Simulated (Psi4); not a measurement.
Run report: C2H7Si, single-point calculation

The run: single-point calculation of C2H7Si, multiplicity 2. Method and program: MP2/def2-TZVP, UHF (Psi4 1.11).

The geometry comes from this level: PBE0-D4/def2-TZVP.

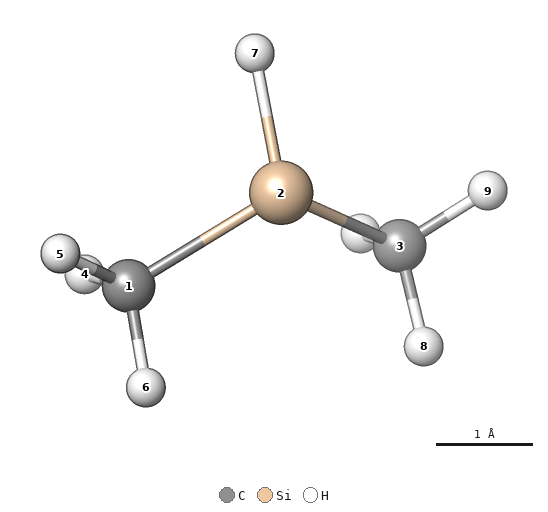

The structure as given in the input (ball-and-stick view, seen at a tilt; atoms are numbered from 1 in the order of the input). Bond lengths as drawn: C–H 1.09 to 1.10 Å, C–Si 1.88 Å and H–Si 1.49 Å.

## Results in brief

| quantity | value |
| --- | --- |
| outcome | converged |
| total energy | −369.204228 hartree |
| SCF energy | −368.758040 hartree |
| MP2 energy | −369.204228 hartree |
| correlation energy | −0.446188 hartree |
| basis functions | 141 |
| ⟨S²⟩ | 0.754 |
| hardware | 1 thread of Intel Xeon (Granite Rapids), 16 GiB of memory available, shared host |
| wall time | 2.1 s |
| peak memory | 0.26 GiB |

## Input (input.inp)
```
memory 1600 MB

molecule molecule1 {
  0 2
  C     -1.065300     0.729000    -0.876200
  Si     0.579500     0.676400     0.026300
  C      0.745000    -0.863300     1.086800
  H     -1.173700    -0.143700    -1.529000
  H     -1.145400     1.625300    -1.494500
  H     -1.899100     0.727900    -0.170400
  H      1.707100     0.752000    -0.952200
  H     -0.043500    -0.905000     1.841800
  H      1.708100    -0.884600     1.600600
  H      0.670300    -1.765000     0.469600
  symmetry c1
}

set basis def2-TZVP
set reference uhf
set scf_type df
set num_frozen_docc 7
set guess huckel

energy("mp2")
```

Run as:
```bash
psi4 input.inp input.out -n 1
```

## What the program printed
```
Psi4 1.11 release

   => Loading Basis Set <=

    Name: DEF2-TZVP
    Role: ORBITAL
    Keyword: BASIS

         ---------------------------------------------------------
                                   SCF
                              UHF Reference
                        1 Threads,   1525 MiB Core
         ---------------------------------------------------------

  ==> Geometry <==

    Molecular point group: c1
    Full point group: C1

    Geometry (in Angstrom), charge = 0, multiplicity = 2:

       Center              X                  Y                   Z               Mass
    ------------   -----------------  -----------------  -----------------  -----------------
         C           -1.271823779471     0.445859728197    -0.927478571302    12.000000000000
         SI           0.372976220529     0.393259728197    -0.024978571302    27.976926534650
         C            0.538476220529    -1.146440271803     1.035521428698    12.000000000000
         H           -1.380223779471    -0.426840271803    -1.580278571302     1.007825032230
         H           -1.351923779471     1.342159728197    -1.545778571302     1.007825032230
         H           -2.105623779471     0.444759728197    -0.221678571302     1.007825032230
         H            1.500576220529     0.468859728197    -1.003478571302     1.007825032230
         H           -0.250023779471    -1.188140271803     1.790521428698     1.007825032230
         H            1.501576220529    -1.167740271803     1.549321428698     1.007825032230
         H            0.463776220529    -2.048140271803     0.418321428698     1.007825032230

  Running in c1 symmetry.

  Rotational constants: A =      0.63577  B =      0.19919  C =      0.16459 [cm^-1]
  Rotational constants: A =  19059.79121  B =   5971.48363  C =   4934.15699 [MHz]
  Nuclear repulsion =  105.428084828156145

  Charge       = 0
  Multiplicity = 2
  Electrons    = 33
  Nalpha       = 17
  Nbeta        = 16

  ==> Algorithm <==

  SCF Algorithm Type is DF.
  DIIS enabled.
  MOM disabled.
  Fractional occupation disabled.
  Guess Type is HUCKEL.
  Energy threshold   = 1.00e-08
  Density threshold  = 1.00e-08
  Integral threshold = 1.00e-12

  ==> Primary Basis <==

  Basis Set: DEF2-TZVP
    Blend: DEF2-TZVP
    Number of shells: 63
    Number of basis functions: 141
    Number of Cartesian functions: 156
    Spherical Harmonics?: true
    Max angular momentum: 3

   => Loading Basis Set <=

    Name: (DEF2-TZVP AUX)
    Role: JKFIT
    Keyword: DF_BASIS_SCF

  ==> Integral Setup <==

  DFHelper Memory: AOs need 0.064 GiB; user supplied 1.118 GiB.
  SCF_SUBTYPE=INCORE selected. In-core MEM_DF algorithm will be used.
  Using in-core AOs.

  ==> MemDFJK: Density-Fitted J/K Matrices <==

    J tasked:                   Yes
    K tasked:                   Yes
    wK tasked:                   No
    Memory [MiB]:              1144
    Algorithm:                 Core
    Schwarz Cutoff:           1E-12
    Mask sparsity (%):       1.1871
    Fitting Condition:        1E-10

   => Auxiliary Basis Set <=

  Basis Set: (DEF2-TZVP AUX)
    Blend: DEF2-UNIVERSAL-JKFIT
    Number of shells: 130
    Number of basis functions: 404
    Number of Cartesian functions: 473
    Spherical Harmonics?: true
    Max angular momentum: 4

  Minimum eigenvalue in the overlap matrix is 9.0586213435E-04.
  Reciprocal condition number of the overlap matrix is 1.2451090623E-04.
    Using symmetric orthogonalization.

  ==> Pre-Iterations <==

   -------------------------------------------------------
    Irrep   Nso     Nmo     Nalpha   Nbeta   Ndocc  Nsocc
   -------------------------------------------------------
     A        141     141      17      16      16       1
   -------------------------------------------------------
    Total     141     141      17      16      16       1
   -------------------------------------------------------

  ==> Iterations <==

                           Total Energy        Delta E     RMS |[F,P]|

   @DF-UHF iter   1:  -367.74039776084680   -3.67740e+02   1.04256e-02 ADIIS/DIIS
   @DF-UHF iter   2:  -368.63195325738491   -8.91555e-01   3.39967e-03 ADIIS/DIIS
   @DF-UHF iter   3:  -368.74149236902150   -1.09539e-01   1.07688e-03 ADIIS/DIIS
   @DF-UHF iter   4:  -368.75643366001395   -1.49413e-02   2.12775e-04 ADIIS/DIIS
   @DF-UHF iter   5:  -368.75788973101317   -1.45607e-03   6.22875e-05 DIIS
   @DF-UHF iter   6:  -368.75802094163998   -1.31211e-04   2.04248e-05 DIIS
   @DF-UHF iter   7:  -368.75803829189607   -1.73503e-05   6.45829e-06 DIIS
   @DF-UHF iter   8:  -368.75804014107740   -1.84918e-06   1.94703e-06 DIIS
   @DF-UHF iter   9:  -368.75804029921949   -1.58142e-07   6.37092e-07 DIIS
   @DF-UHF iter  10:  -368.75804031503822   -1.58187e-08   2.27435e-07 DIIS
   @DF-UHF iter  11:  -368.75804031712903   -2.09081e-09   7.83839e-08 DIIS
   @DF-UHF iter  12:  -368.75804031739204   -2.63014e-10   2.94343e-08 DIIS
   @DF-UHF iter  13:  -368.75804031743291   -4.08704e-11   8.99154e-09 DIIS
  Energy and wave function converged.

  ==> Post-Iterations <==

   @Spin Contamination Metric:   3.547612708E-03
   @S^2 Expected:                7.500000000E-01
   @S^2 Observed:                7.535476127E-01
   @S   Expected:                5.000000000E-01
   @S   Observed:                5.000000000E-01

    Orbital Energies [Eh]
    ---------------------

    Alpha Occupied:

       1A    -68.762396     2A    -11.206412     3A    -11.206402
       4A     -6.113195     5A     -4.226211     6A     -4.216372
       7A     -4.216197     8A     -0.960770     9A     -0.930165
      10A     -0.660705    11A     -0.570824    12A     -0.568404
      13A     -0.549732    14A     -0.548574    15A     -0.454070
      16A     -0.444470    17A     -0.307242

    Alpha Virtual:

      18A      0.129767    19A      0.129982    20A      0.167558
      21A      0.191351    22A      0.207608    23A      0.225789
      24A      0.228361    25A      0.237948    26A      0.242400
      27A      0.294004    28A      0.308080    29A      0.318906
      30A      0.323174    31A      0.332842    32A      0.341301
      33A      0.381335    34A      0.407083    35A      0.438570
      36A      0.443800    37A      0.448386    38A      0.480341
      39A      0.521609    40A      0.559885    41A      0.577422
      42A      0.611711    43A      0.643222    44A      0.644213
      45A      0.667444    46A      0.682300    47A      0.756195
      48A      0.765351    49A      0.785625    50A      0.843913
      51A      0.921984    52A      0.948833    53A      0.993881
      54A      1.060350    55A      1.071741    56A      1.101430
      57A      1.127567    58A      1.165663    59A      1.177646
      60A      1.189943    61A      1.243046    62A      1.289680
      63A      1.294951    64A      1.331032    65A      1.371202
      66A      1.393271    67A      1.429934    68A      1.507249
      69A      1.549411    70A      1.574653    71A      1.597163
      72A      1.613119    73A      1.632378    74A      1.732023
      75A      1.755175    76A      1.806628    77A      1.807301
      78A      1.815281    79A      1.839496    80A      1.865630
      81A      1.881226    82A      1.898800    83A      1.906522
      84A      2.127730    85A      2.152783    86A      2.178237
      87A      2.184782    88A      2.283359    89A      2.283921
      90A      2.307339    91A      2.316948    92A      2.387123
      93A      2.401602    94A      2.515189    95A      2.549704
      96A      2.610788    97A      2.670512    98A      2.670885
      99A      2.683183   100A      2.689689   101A      2.723107
     102A      2.726418   103A      2.846588   104A      2.873394
     105A      2.884265   106A      2.892721   107A      2.901342
     108A      2.998954   109A      3.113367   110A      3.163460
     111A      3.194281   112A      3.432139   113A      3.440507
     114A      3.501294   115A      3.518266   116A      3.577410
     117A      3.597901   118A      3.607344   119A      3.650196
     120A      3.669953   121A      3.682886   122A      3.697038
     123A      3.758233   124A      3.872351   125A      3.885368
     126A      3.915432   127A      3.919461   128A      3.929131
     129A      3.983451   130A      4.602995   131A      4.609772
     132A      4.620656   133A      4.639181   134A      4.739896
     135A      4.755934   136A      6.692670   137A      6.914662
     138A      7.141030   139A     11.773124   140A     23.278483
     141A     23.308787

    Beta Occupied:

       1A    -68.756220     2A    -11.205754     3A    -11.205743
       4A     -6.104661     5A     -4.212433     6A     -4.212194
       7A     -4.203464     8A     -0.953381     9A     -0.926951
      10A     -0.622874    11A     -0.567100    12A     -0.557742
      13A     -0.547308    14A     -0.543252    15A     -0.445673
      16A     -0.436983

    Beta Virtual:

      17A      0.072889    18A      0.135691    19A      0.139483
      20A      0.181631    21A      0.196963    22A      0.223918
      23A      0.229980    24A      0.234437    25A      0.243295
      26A      0.253401    27A      0.300721    28A      0.321157
      29A      0.325844    30A      0.345862    31A      0.356792
      32A      0.362399    33A      0.386107    34A      0.420363
      35A      0.445705    36A      0.448334    37A      0.483748
      38A      0.504070    39A      0.530503    40A      0.574670
      41A      0.580028    42A      0.630677    43A      0.645257
      44A      0.651118    45A      0.673007    46A      0.691646
      47A      0.761657    48A      0.774342    49A      0.794823
      50A      0.848159    51A      0.927255    52A      0.955844
      53A      1.010507    54A      1.067248    55A      1.081293
      56A      1.108644    57A      1.133735    58A      1.173593
      59A      1.182089    60A      1.191743    61A      1.261850
      62A      1.304055    63A      1.308719    64A      1.354675
      65A      1.385754    66A      1.409456    67A      1.457084
      68A      1.513171    69A      1.566359    70A      1.585258
      71A      1.609841    72A      1.634372    73A      1.640477
      74A      1.734757    75A      1.755817    76A      1.808235
      77A      1.808533    78A      1.825277    79A      1.841372
      80A      1.869023    81A      1.882794    82A      1.901575
      83A      1.912747    84A      2.131693    85A      2.154924
      86A      2.181727    87A      2.191034    88A      2.285340
      89A      2.288195    90A      2.308575    91A      2.318131
      92A      2.389065    93A      2.403560    94A      2.517243
      95A      2.552748    96A      2.614228    97A      2.671779
      98A      2.672302    99A      2.684199   100A      2.692956
     101A      2.726009   102A      2.729797   103A      2.848488
     104A      2.874530   105A      2.885606   106A      2.893716
     107A      2.902720   108A      3.001612   109A      3.116113
     110A      3.164605   111A      3.195732   112A      3.433212
     113A      3.441452   114A      3.502539   115A      3.519435
     116A      3.578992   117A      3.599127   118A      3.608361
     119A      3.651245   120A      3.670566   121A      3.684640
     122A      3.698465   123A      3.759205   124A      3.873329
     125A      3.886422   126A      3.916360   127A      3.920550
     128A      3.930016   129A      3.984367   130A      4.604344
     131A      4.610861   132A      4.621169   133A      4.639588
     134A      4.740544   135A      4.756536   136A      6.711361
     137A      6.920416   138A      7.144705   139A     11.782532
     140A     23.279056   141A     23.309359

    Final Occupation by Irrep:
              A
    DOCC [    16 ]
    SOCC [     1 ]
    NA   [    17 ]
    NB   [    16 ]

  @DF-UHF Final Energy:  -368.75804031743291

   => Energetics <=

    Nuclear Repulsion Energy =            105.4280848281561447
    One-Electron Energy =                -716.9283761978094844
    Two-Electron Energy =                 242.7422510522204675
    Total Energy =                       -368.7580403174329149

  UHF NO Occupations:
  HONO-2 :   15  A 1.9998555
  HONO-1 :   16  A 1.9986244
  HONO-0 :   17  A 1.0000000
  LUNO+0 :   18  A 0.0013756
  LUNO+1 :   19  A 0.0001445
  LUNO+2 :   20  A 0.0001408
  LUNO+3 :   21  A 0.0000670

Computation Completed

Properties will be evaluated at   0.000000,   0.000000,   0.000000 [a0]

Properties computed using the SCF density matrix

 Multipole Moments:

 ------------------------------------------------------------------------------------
     Multipole            Electronic (a.u.)      Nuclear  (a.u.)        Total (a.u.)
 ------------------------------------------------------------------------------------

 L = 1.  Multiply by 2.5417464519 to convert [e a0] to [Debye]
 Dipole X            :          1.2894208           -1.5123189           -0.2228981
 Dipole Y            :          2.1898490           -2.4054871           -0.2156381
 Dipole Z            :          0.5871022           -0.5565108            0.0305913
 Magnitude           :                                                    0.3116396

 ------------------------------------------------------------------------------------

	total time  =          1 seconds =       0.02 minutes

  //>>>>>>>>>>>>>>>>>>>>>>>>>>>>>>>>>>>//
  //               DFMP2               //
  //<<<<<<<<<<<<<<<<<<<<<<<<<<<<<<<<<<<//

   => Loading Basis Set <=

    Name: (DEF2-TZVP AUX)
    Role: RIFIT
    Keyword: DF_BASIS_MP2

	 --------------------------------------------------------
	                          DF-MP2
	      2nd-Order Density-Fitted Moller-Plesset Theory
	              UMP2 Wavefunction,   1 Threads

	 --------------------------------------------------------

	 --------------------------------------------------------
	                 NBF =   141, NAUX =   370
	 --------------------------------------------------------
	   CLASS    FOCC     OCC    AOCC    AVIR     VIR    FVIR
	   ALPHA       7      17      10     124     124       0
	    BETA       7      16       9     125     125       0
	 --------------------------------------------------------

	-----------------------------------------------------------
	 ==================> DF-MP2 Energies <====================
	-----------------------------------------------------------
	 Reference Energy          =    -368.7580403174329149 [Eh]
	 Singles Energy            =      -0.0000000000000000 [Eh]
	 Same-Spin Energy          =      -0.0935069753817408 [Eh]
	 Opposite-Spin Energy      =      -0.3526808606281562 [Eh]
	 Correlation Energy        =      -0.4461878360098971 [Eh]
	 Total Energy              =    -369.2042281534427843 [Eh]
	-----------------------------------------------------------
	 ================> DF-SCS-MP2 Energies <==================
	-----------------------------------------------------------
	 SCS Same-Spin Scale       =       0.3333333333333333 [-]
	 SCS Opposite-Spin Scale   =       1.2000000000000000 [-]
	 SCS Same-Spin Energy      =      -0.0311689917939136 [Eh]
	 SCS Opposite-Spin Energy  =      -0.4232170327537875 [Eh]
	 SCS Correlation Energy    =      -0.4543860245477011 [Eh]
	 SCS Total Energy          =    -369.2124263419806312 [Eh]
	-----------------------------------------------------------

	total time  =          0 seconds =       0.00 minutes

    Psi4 run time: 0:00:01.43
```
